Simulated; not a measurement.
# Calculations on MoH2OCl6

**1. Relaxation**

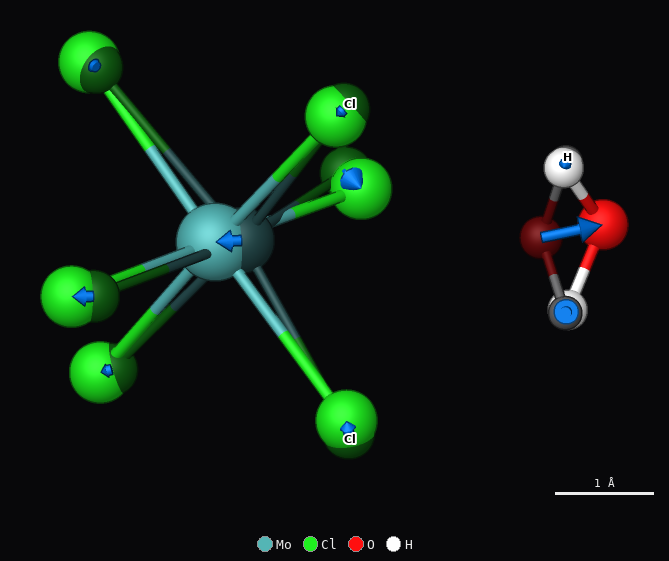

A relaxation of MoH2OCl6. The starting structure is drawn faded, the final one solid; blue arrows show the displacements, at their true length. The two geometries are superimposed by the best rigid fit.

A ball-and-stick model, seen face on.

The run was meant to prepare an end point of a later path (reaction) calculation, from a guessed geometry; whether the relaxed structure still is that end point isn't judged here.

Computed with RKS PBE/def2-SVP. Set-up: no spin polarisation; force threshold 0.03 eV/Å; at most 50 steps.

What happened in the run?

The largest move after the best rigid fit is that of the O atom, 0.65 Å. Largest moves by element: O 0.65 Å, Cl 0.37 Å, H 0.35 Å, Mo 0.28 Å. Some distances before and after: Mo–O 3.078 → 3.990 Å, Cl–Mo 2.356 → 2.317 Å, Cl–Mo 2.315 → 2.350 Å, H–O 0.990 → 0.980 Å. Among the angles between lasting bonds that change: Cl–Mo–Cl 103.6° → 89.4°, Cl–Mo–Cl 167.8° → 178.7°, Cl–Mo–Cl 99.9° → 89.4°. The energy falls by 55.5 kJ/mol in 9 geometry steps. Largest force component: 0.8 eV/Å at the start, 0.024 eV/Å at the end. Cost: 46 s on 4 threads of Arm Neoverse V2, with other jobs on the host, peak memory 0.34 GiB.

Limits of the set-up: the start holds two separate molecules, 2.5 Å apart at their closest, whose relative position is a soft coordinate and is computed without a dispersion correction.

**2. Relaxation**

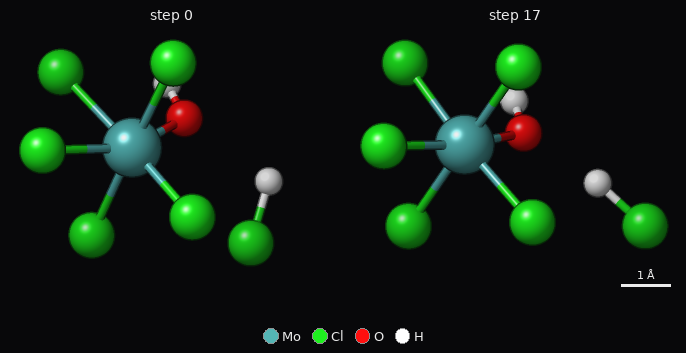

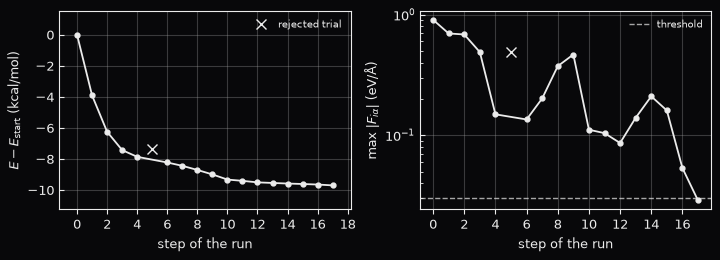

First and last geometry of a relaxation of MoH₂OCl₆, with the history of the run. The picture is a ball-and-stick view, seen from a free direction.

The run was meant to prepare an end point of a later path (reaction) calculation, from a guessed geometry; whether the relaxed structure still is that end point isn't judged here.

These are results of RKS PBE/def2-SVP, not measurements. Settings: no spin polarisation; force threshold 0.03 eV/Å; at most 50 steps.

Did the run converge, and what did it change?

Answer. It converged. After 16 accepted moves (17 points after the start) the energy has fallen by 9.69 kcal/mol. Largest force component: 0.91 eV/Å at the start, 0.029 eV/Å at the end. The line search rejected the trial step at point 5 of the run, counted from 0. The atom that moves furthest after the best rigid fit is a Cl atom (1.11 Å). By element the largest moves are Cl 1.11 Å, H 0.39 Å, O 0.31 Å, Mo 0.22 Å. Some distances before and after: Cl–Mo 3.536 → 4.373 Å, Cl–Mo 2.440 → 2.357 Å, Mo–O 1.862 → 1.913 Å, Cl–Mo 2.345 → 2.324 Å. Among the angles between lasting bonds that change: Cl–Mo–O 108.3° → 89.5°, Cl–Mo–O 157.0° → 171.0°, Cl–Mo–Cl 80.3° → 88.1°.

Limits of the set-up: the start holds two separate molecules, 2.2 Å apart at their closest, whose relative position is a soft coordinate and is computed without a dispersion correction.

**3. Path**

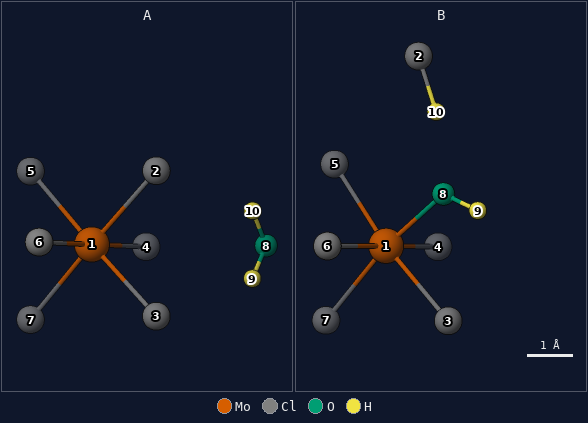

The two relaxed end points of a path for MoH$_{2}$OCl$_{6}$, made up at the start of MoCl6 and H2O. A ball-and-stick model, seen face on.

Level of theory: RKS PBE/def2-SVP.

Set-up: 7 movable images; climbing image; force threshold 0.05 eV/Å; iteration limit 60.

Start:
```xyz
10

Mo   -0.2490   -0.2869   -0.2023
Cl   -0.1279   -0.2790    2.1450
Cl    2.0961   -0.4453   -0.2394
Cl   -0.0685    2.0007   -0.1941
Cl   -2.5516   -0.1432   -0.0802
Cl   -0.3924   -2.5989   -0.1729
Cl   -0.2826   -0.3125   -2.5121
O     2.0723    2.2847    1.7773
H     2.5576    1.6217    1.2438
H     1.5237    1.7134    2.3537
```

End:
```xyz
10

Mo    0.3256    0.1470   -0.4606
Cl   -0.4758    0.9372    3.7648
Cl    2.5049    0.1565   -1.3591
Cl    0.0029    2.3628   -1.0846
Cl   -1.6628    0.2229    0.6734
Cl    0.4941   -2.1084    0.0732
Cl   -0.4460   -0.4780   -2.5442
O     1.2373    0.6611    1.1404
H     2.2116    0.7781    1.1409
H     0.3860    0.8756    2.7747
```

> Predict the minimum-energy path and its barrier.

Forward barrier 71.4 kJ/mol, backward barrier 79.2 kJ/mol, with image 4 at the top; the reaction energy is −7.8 kJ/mol. Breaking: Mo1–Cl2 (2.35 → 2.92 at the top → 4.37 Å), O8–H10 (0.98 → 1.28 at the top → 1.86 Å). Forming: Cl2–H10 (2.60 → 1.47 at the top → 1.31 Å), Mo1–O8 (3.99 → 2.03 at the top → 1.91 Å). The band converged in 49 iterations. The largest component of the band force went from 9.3 to 0.039 eV/Å. The climbing image converged on the top of the path. Its vibrational analysis gives one imaginary mode (574i cm⁻¹), as a transition state must have.

Energies of the converged images:

```tsv
image	path (Å)	E (kJ/mol)
0	0.00	0.0
1	2.24	0.9
2	4.49	22.0
3	6.73	30.5
4	8.96	71.4
5	9.51	47.1
6	10.05	20.4
7	10.59	1.4
8	11.14	-7.8
```

The geometry at the top of the path:

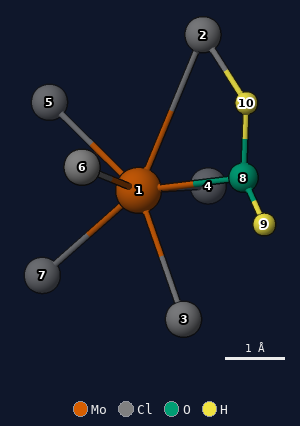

Limits of the set-up: the start holds two separate molecules, 2.6 Å apart at their closest, whose relative position is a soft coordinate and is computed without a dispersion correction.

The run took 19 min on 4 threads of Arm Neoverse V2, with other jobs on the host, peak memory 0.37 GiB.
